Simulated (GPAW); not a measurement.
# Band structure of CaS

A single layer of CaS with a hexagonal cell, flat, a = 4.487 Å in the plane. These bands were taken from an LDA calculation by GPAW (a plane-wave cutoff of 450 eV). Dots are the computed points. Zero is the top of the valence band.

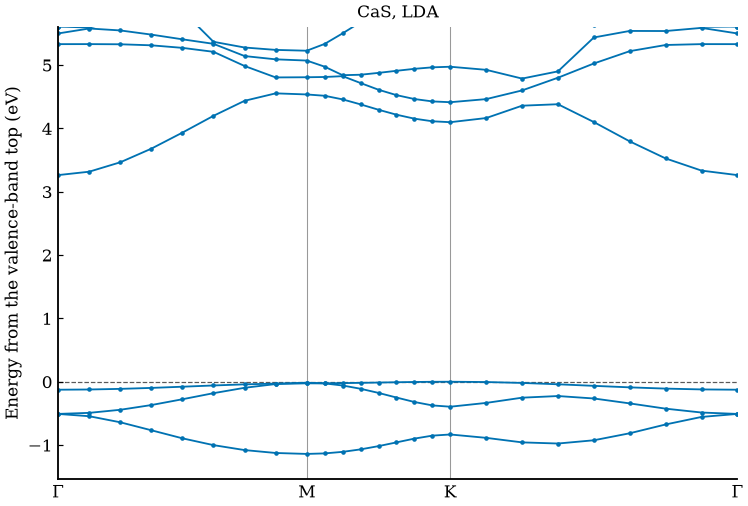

On the lines shown, the highest filled state is at K, the lowest empty one at Γ. The gap between them is 3.26 eV and indirect; the smallest vertical gap is 3.39 eV, at Γ. The top valence bands (3 of them) reach down to −1.1 eV. Gaps from LDA tend to fall short of measured ones, often by a third or more.

| point | highest filled (eV) | lowest empty (eV) | difference (eV) |
| --- | --- | --- | --- |
| Γ | −0.13 | 3.26 | 3.39 |
| M | −0.02 | 4.54 | 4.55 |
| K | 0.00 | 4.10 | 4.10 |

Measured cost of this study's runs, whether or not they are used above (GPAW, LDA, CaS, 2 atoms, cutoff 450 eV), all on 4 MPI ranks of Arm Neoverse V1, shared host:

| run | k-mesh | wall time |
| --- | --- | --- |
| SCF | 9×9×1 | 11 s |
| bands | – | 12 s |

Each time is that of one step. Some steps read the files of earlier runs, which need not all be listed here.
